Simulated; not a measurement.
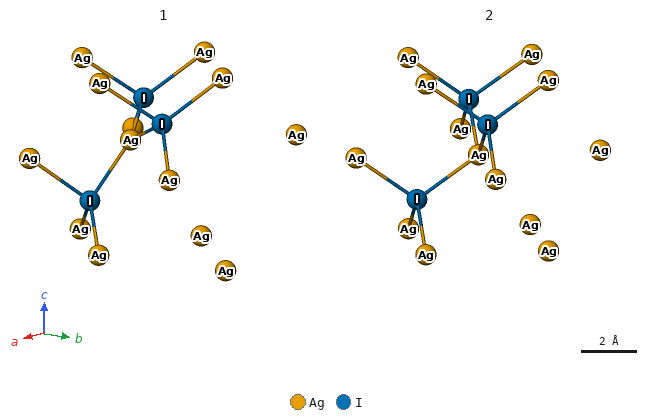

Two geometries of a defect cell of composition Ag₃₂I₃₁ (cell charge +1), drawn at one scale. One is the start of a relaxation, the other its converged end. Style: ball-and-stick. Shown: the atoms within 5.0 Å of the atom that moves most (axes of the cell of the calculation (origin shifted)), from a free direction.

These are results of an electronic-structure code, DFT, PBEsol, PAW, plane waves, not measurements. Set-up: plane-wave cutoff 420 eV; k-point mesh 1 × 1 × 1; mesh shifted by (0.25, 0.25, 0.25); no spin polarisation; atoms relaxed in a fixed cell; force threshold 0.03 eV/Å; at most 80 steps.

### Which geometry has the lower energy?

Structure 1 is the relaxed one. The energy falls by 1.103 eV per cell of the calculation in 6 geometry steps. The largest force component goes from 0.43 to 0.013 eV/Å. The largest move is that of an Ag atom, 1.02 Å along [1 −1 1]. By element the largest moves are Ag 1.02 Å, I 0.11 Å. The cell stays as it was. Near-neighbour distances that change, for instance: Ag–I 2.848 → 2.704 Å, Ag–I 2.802 → 2.710 Å, Ag–I 2.765 → 2.710 Å, Ag–I 2.853 → 2.800 Å. Among the angles between lasting bonds that change: Ag–I–Ag 110.2° → 87.3°, Ag–I–Ag 109.2° → 87.3°, I–Ag–I 108.4° → 120.2°. The run took 17 s on 1 × NVIDIA H100 80GB HBM3 with 11 threads of AMD EPYC 7R13 Processor, peak memory 1.8 GiB.

Limits of the set-up: the cell is charged, on a uniform background, and energies carry no finite-size correction.
